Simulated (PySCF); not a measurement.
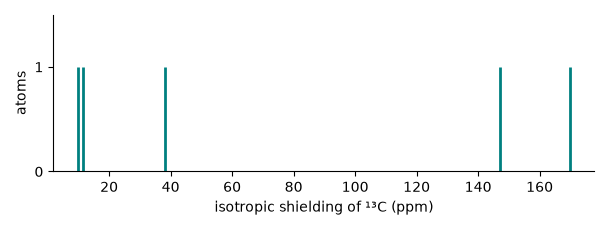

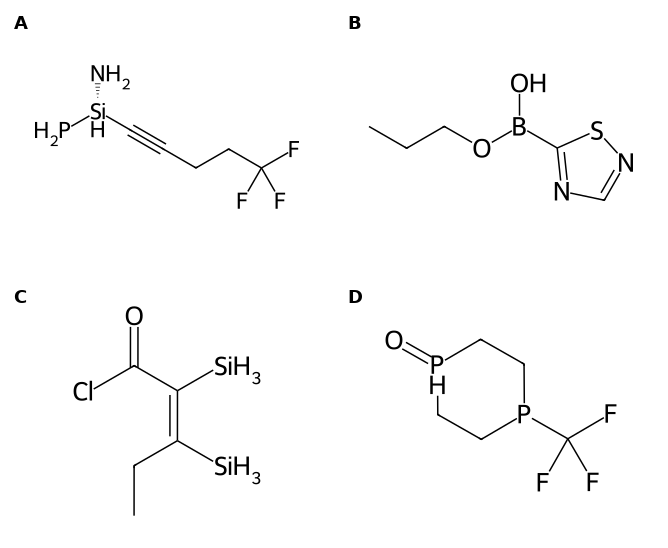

The sticks are computed shieldings of one of the molecules, for one fixed geometry (GFN2-xTB) with near-equal lines merged to their mean. Low shielding means a high chemical shift. Method: GIAO PBE0/pcSseg-1 NMR shielding, non-relativistic, gas phase (PySCF 2.14.0).

Question: Match the spectrum to a structure.

Answer: C, `CC/C([SiH3])=C(/[SiH3])C(=O)Cl`. Its 5 C atoms give lines at 9.8, 11.4, 38.1, 147.0, 169.8 ppm.

The geometry is semi-empirical. Around B, P, Si such bond lengths and angles can be off by a tenth of an ångström or more and by several degrees, and values that hang on the shape move with them.

Cost: 4 timed runs behind this (PBE0/pcSseg-1 NMR shielding; inputs of 20 atoms) took 51 to 73 s of wall time each, on one thread of Arm Neoverse V1. The hosts were shared, so the times are rough.
